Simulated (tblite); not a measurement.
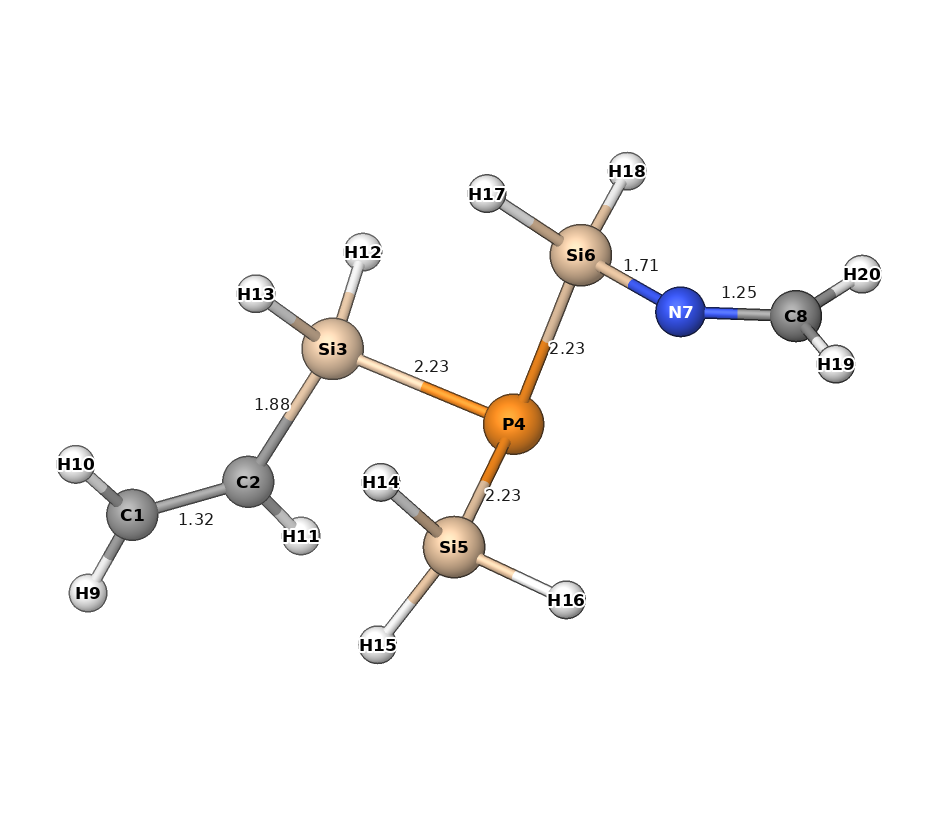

Bond lengths are marked in Å; every bond is drawn as one stick. The geometry was computed by an optimisation with GFN2-xTB. A GFN2-xTB frequency run at this geometry shows a minimum.

Q: Assign a bond order to each marked bond.

A: C1–C2 double; C2–Si3 single; Si3–P4 single; P4–Si5 single; P4–Si6 single; Si6–N7 single; N7–C8 double.

Q: Give the structure as SMILES.

A: C=C[SiH2]P([SiH3])[SiH2]N=C

The GFN2-xTB harmonic vibrations run behind this (20 atoms in its input) took 1.1 s of wall time on one thread of Arm Neoverse V2, with a peak memory of 0.18 GiB. The host was shared with other jobs, which can slow a run.
